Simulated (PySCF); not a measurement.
# C5H11ClO2Si: what the fields show

Input

```
{"job": {"kind": "nmr", "xc": "PBE0", "basis": "pcSseg-1"}, "charge": 0, "multiplicity": 1}
C      2.650366     0.950620     0.253181
C      1.817030    -0.321288     0.156456
C      0.356955    -0.064848     0.522395
C     -0.463302    -1.359642     0.532849
O     -1.801844    -1.160337     0.902422
C     -2.591491    -0.564171    -0.127888
Si    -1.778372     1.103567    -0.580166
Cl    -2.009399     1.628168    -2.495426
O     -0.190132     0.840444    -0.415536
H      2.667571     1.318185     1.276609
H      2.225744     1.720656    -0.384996
H      3.671528     0.757698    -0.064778
H      1.852220    -0.705164    -0.864646
H      2.216044    -1.084984     0.826096
H      0.291453     0.397219     1.516416
H     -0.407888    -1.820896    -0.464736
H     -0.048062    -2.048409     1.272013
H     -3.589823    -0.478566     0.298314
H     -2.650554    -1.257955    -0.979669
H     -2.223192     2.160384     0.322909
```

Command:

```sh
OMP_NUM_THREADS=1 python probes_run.py task.json out
```

Geometry: GFN2-xTB.

Method: PBE0/pcSseg-1, SCF density, gas phase, non-relativistic in PySCF.

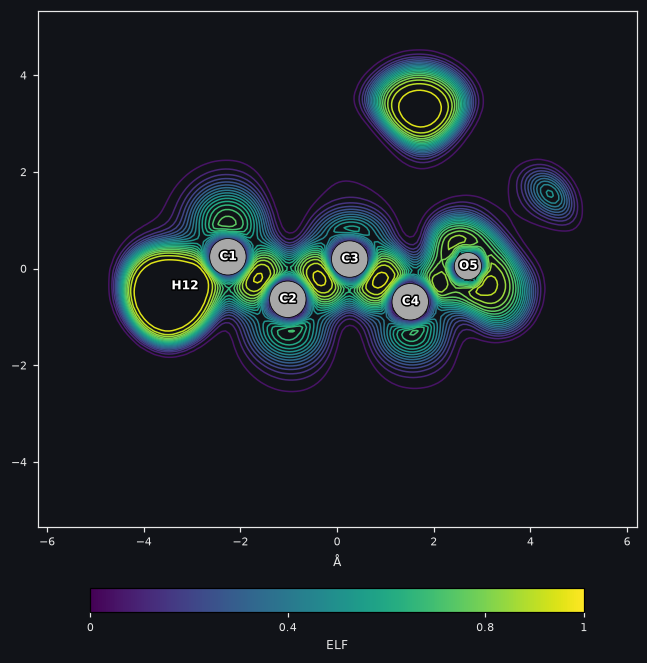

Figure 1. ELF on the plane of atoms C2, C3 and C4. Grey discs cover the atomic cores.

Interpret the plot.

Answer. Atoms in the plane: C, O and H.
C–O (1.40 Å): the ELF peaks at about 0.90 between the atoms (a polar covalent bond).
C–C (1.52 Å): the ELF peaks at about 0.95 between the atoms, as expected for localised, covalent bonding.
C–H (1.09 Å): the ELF climbs to about 1 towards the hydrogen, as it does in any bond to H (an ordinary covalent bond to hydrogen).
The ELF also peaks beside O5, away from the bonds: lone-pair regions.

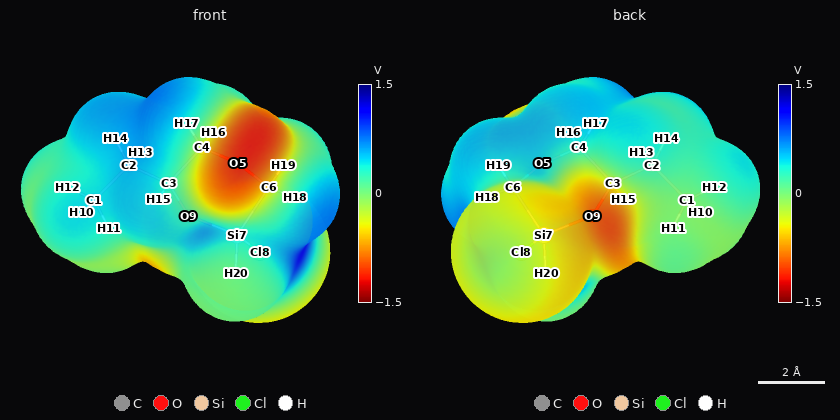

Figure 2. The electrostatic potential painted on the density surface at 0.001 e/bohr³, seen from the front and from behind; red is negative and blue positive.

Describe the electrostatic potential map.

Answer. The most negative region (about −1.1 V, or −25 kcal/mol for a unit charge) lies over O5, the most positive (about +1.0 V, or +23 kcal/mol for a unit charge) over Si7. O5 is a likely acceptor of a hydrogen bond.

Cost: the PBE0/pcSseg-1 NMR shielding run behind this (20 atoms in its input) took 46 s (wall time) on one thread of Intel Xeon 6975P-C, with a peak memory of 0.97 GiB. The host was shared, so the time is rough.
